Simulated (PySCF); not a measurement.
# C₄H₅Si (charge +1): geometry relaxation

System: C₄H₅Si, charge +1, SMILES C=[Si+]C#CC.
Method: PBE0-D3(BJ)/def2-SVP geometry optimisation, gas phase (PySCF 2.14.0).

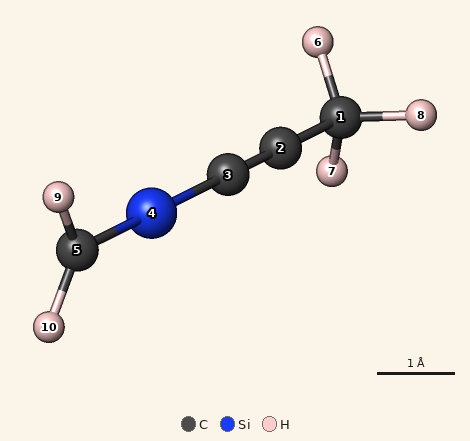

*The starting structure (ball-and-stick view, seen at a tilt; atoms are numbered from 1 in the order of the input).*

**Key numbers**

```csv
quantity,value
outcome,converged
total energy,−443.986995 hartree
point group,C1
hardware,"1 CPU thread, shared host"
wall time,20 s
peak memory,0.46 GiB
```

**The input**
```
{"job": {"xc": "PBE0", "basis": "def2-SVP", "d3": "d3bj", "grid": 1, "kind": "geom"}, "charge": 1, "multiplicity": 1}
C      3.882747    -0.421298    -0.088186
C      2.575096     0.115743    -0.014385
C      1.447097     0.579955     0.043421
Si    -0.208068     1.262360     0.136401
C     -1.809393     1.929240     0.228116
H      4.567919     0.320242    -0.502355
H      3.888070    -1.303150    -0.731305
H      4.228816    -0.707609     0.906295
H     -1.972701     2.944541     0.564047
H     -2.679202     1.344671    -0.040558
```

The first line tells a small driver script what to run in PySCF; the rest is the geometry in Å.

Launch command:
```bash
OMP_NUM_THREADS=1 python <driver script> task.json out
```

**What the program printed**
```
step   0  E = -443.97971930  max force = 0.056005
step   1  E = -443.98620735  max force = 0.012877
step   2  E = -443.98681866  max force = 0.002399
step   3  E = -443.98689165  max force = 0.001846
step   4  E = -443.98693693  max force = 0.001347
step   5  E = -443.98696916  max force = 0.000858
step   6  E = -443.98698587  max force = 0.000468
step   7  E = -443.98699465  max force = 0.000343
optimisation converged
```

**Trajectory as extended XYZ (Å, eV, eV/Å), 8 frames, from step=0 to step=7**
```
10
Properties=species:S:1:pos:R:3:forces:R:3 step=0 energy=-12081.30353
C     3.8828   -0.4213   -0.0882    0.1279  -0.0128   0.1412
C     2.5751    0.1157   -0.0144    0.2423  -0.1122  -0.0646
C     1.4471    0.5800    0.0434   -2.8799   1.1864   0.1655
Si   -0.2081    1.2624    0.1364    0.0231  -0.0007   0.0075
C    -1.8094    1.9292    0.2281    2.2284  -0.9370  -0.1314
H     4.5679    0.3202   -0.5024    0.2708   0.2427  -0.1957
H     3.8881   -1.3032   -0.7313    0.0202  -0.3195  -0.2654
H     4.2288   -0.7076    0.9063    0.1588  -0.1331   0.3356
H    -1.9727    2.9445    0.5641    0.1269   0.5561   0.1974
H    -2.6792    1.3447   -0.0406   -0.3186  -0.4700  -0.1901
10
Properties=species:S:1:pos:R:3:forces:R:3 step=1 energy=-12081.48008
C     3.8508   -0.4143   -0.0520    0.0699  -0.0343   0.0985
C     2.5303    0.1053    0.0905   -0.1439   0.0599  -0.0044
C     1.3897    0.5578    0.2021   -0.4895   0.2567  -0.1217
Si   -0.2060    1.2327    0.2211   -0.1869   0.0423   0.0208
C    -1.7420    1.9377    0.0935    0.6622  -0.2706   0.0846
H     4.5134    0.3505   -0.4895    0.0045   0.0034  -0.0482
H     3.8356   -1.2918   -0.7202   -0.0012   0.0015  -0.0435
H     4.2557   -0.7234    0.9240    0.0155  -0.0201   0.0435
H    -1.8924    2.9735    0.4259    0.0160  -0.0360  -0.0240
H    -2.6144    1.3365   -0.1939    0.0535  -0.0027  -0.0058
10
Properties=species:S:1:pos:R:3:forces:R:3 step=2 energy=-12081.49671
C     3.8370   -0.4096   -0.0471    0.0074   0.0005   0.0499
C     2.5154    0.1189    0.0743    0.0484  -0.0336   0.0375
C     1.3757    0.5735    0.1784    0.1234  -0.0167  -0.1066
Si   -0.2009    1.2330    0.2161   -0.0224  -0.0178   0.0627
C    -1.7154    1.9253    0.1029   -0.0856   0.0495   0.0093
H     4.5077    0.3483   -0.4861   -0.0008  -0.0036  -0.0185
H     3.8237   -1.2880   -0.7153   -0.0021   0.0037  -0.0155
H     4.2305   -0.7173    0.9357   -0.0155   0.0022  -0.0037
H    -1.8709    2.9605    0.4311   -0.0333  -0.0058  -0.0130
H    -2.5820    1.3199   -0.1886   -0.0194   0.0215  -0.0022
10
Properties=species:S:1:pos:R:3:forces:R:3 step=3 energy=-12081.49870
C     3.8410   -0.4119   -0.0453    0.0067   0.0037   0.0150
C     2.5205    0.1216    0.0643   -0.0028  -0.0162   0.0524
C     1.3809    0.5788    0.1622    0.0200   0.0193  -0.0949
Si   -0.2008    1.2364    0.2120    0.0102  -0.0058   0.0488
C    -1.7201    1.9269    0.1103   -0.0171   0.0036  -0.0095
H     4.5174    0.3413   -0.4839   -0.0001  -0.0039  -0.0066
H     3.8286   -1.2916   -0.7123    0.0000   0.0018  -0.0046
H     4.2252   -0.7180    0.9415   -0.0085   0.0012  -0.0046
H    -1.8869    2.9611    0.4355    0.0027  -0.0020   0.0038
H    -2.5849    1.3197   -0.1831   -0.0111  -0.0018   0.0002
10
Properties=species:S:1:pos:R:3:forces:R:3 step=4 energy=-12081.49993
C     3.8434   -0.4127   -0.0426   -0.0007   0.0059  -0.0230
C     2.5245    0.1275    0.0497   -0.0188  -0.0088   0.0570
C     1.3854    0.5888    0.1355   -0.0219   0.0304  -0.0693
Si   -0.1997    1.2407    0.2044    0.0140  -0.0077   0.0288
C    -1.7245    1.9242    0.1185    0.0109  -0.0162  -0.0278
H     4.5286    0.3335   -0.4797   -0.0003   0.0000   0.0056
H     3.8331   -1.2948   -0.7069    0.0003  -0.0013   0.0059
H     4.2137   -0.7160    0.9500    0.0026  -0.0012  -0.0008
H    -1.8939    2.9571    0.4455    0.0084   0.0039   0.0141
H    -2.5898    1.3161   -0.1730    0.0054  -0.0051   0.0094
10
Properties=species:S:1:pos:R:3:forces:R:3 step=5 energy=-12081.50081
C     3.8447   -0.4119   -0.0406   -0.0057   0.0047  -0.0378
C     2.5272    0.1343    0.0354   -0.0117  -0.0082   0.0441
C     1.3890    0.6002    0.1053   -0.0247   0.0242  -0.0371
Si   -0.1981    1.2440    0.1950    0.0014  -0.0089   0.0143
C    -1.7276    1.9194    0.1255    0.0190  -0.0029  -0.0308
H     4.5381    0.3281   -0.4750   -0.0002   0.0047   0.0108
H     3.8369   -1.2968   -0.7012   -0.0008  -0.0028   0.0094
H     4.2022   -0.7125    0.9574    0.0091  -0.0013   0.0013
H    -1.8978    2.9502    0.4593    0.0064  -0.0007   0.0143
H    -2.5937    1.3094   -0.1596    0.0073  -0.0088   0.0114
10
Properties=species:S:1:pos:R:3:forces:R:3 step=6 energy=-12081.50126
C     3.8452   -0.4098   -0.0406   -0.0042   0.0013  -0.0241
C     2.5279    0.1378    0.0291   -0.0031  -0.0060   0.0217
C     1.3902    0.6061    0.0877   -0.0108   0.0127  -0.0159
Si   -0.1978    1.2441    0.1898   -0.0028  -0.0124   0.0124
C    -1.7291    1.9155    0.1277    0.0107   0.0102  -0.0230
H     4.5411    0.3291   -0.4730   -0.0004   0.0052   0.0068
H     3.8392   -1.2963   -0.6989   -0.0009  -0.0012   0.0052
H     4.1987   -0.7089    0.9593    0.0075   0.0001   0.0008
H    -1.8986    2.9438    0.4698    0.0003  -0.0028   0.0084
H    -2.5959    1.3031   -0.1495    0.0036  -0.0070   0.0078
10
Properties=species:S:1:pos:R:3:forces:R:3 step=7 energy=-12081.50150
C     3.8458   -0.4066   -0.0422   -0.0001  -0.0012  -0.0017
C     2.5276    0.1384    0.0286    0.0014  -0.0014  -0.0004
C     1.3897    0.6071    0.0809    0.0047   0.0015  -0.0047
Si   -0.1988    1.2411    0.1898   -0.0054  -0.0117   0.0176
C    -1.7298    1.9124    0.1273    0.0013   0.0142  -0.0133
H     4.5398    0.3346   -0.4737   -0.0004   0.0027  -0.0003
H     3.8412   -1.2934   -0.7000    0.0001   0.0011  -0.0010
H     4.2016   -0.7053    0.9571    0.0026   0.0014  -0.0005
H    -1.8992    2.9384    0.4766   -0.0033  -0.0032   0.0018
H    -2.5970    1.2977   -0.1430   -0.0008  -0.0033   0.0025
```

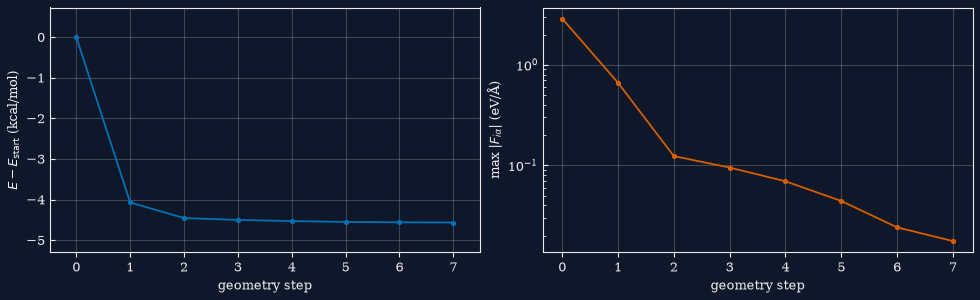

*Progress of the relaxation, step by step (steps are counted from 0).*

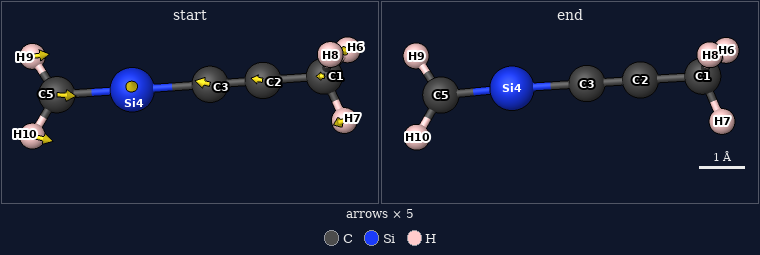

*Before (left) and after (right) the relaxation, at one scale (ball-and-stick view, seen at a tilt). The yellow arrows give the displacements, magnified 5 times.*

After 7 geometry steps the energy has fallen by 4.57 kcal/mol. Largest force component: 2.9 eV/Å at the start, 0.018 eV/Å at the end. The largest move after the best rigid fit is that of H10, 0.100 Å. Largest moves by element: H 0.100 Å, C 0.093 Å, Si 0.087 Å. Among the contacts that change: C3–Si4 1.793 → 1.714 Å, Si4–C5 1.737 → 1.673 Å, C5–H10 1.082 → 1.097 Å, C1–C2 1.416 → 1.428 Å. Among the angles that change: C3–Si4–C5 179.8° → 173.9°. (Atoms are counted from 1 in the order of the input.)

Hardware used: one thread of Arm Neoverse V2. The machine was shared with other jobs.
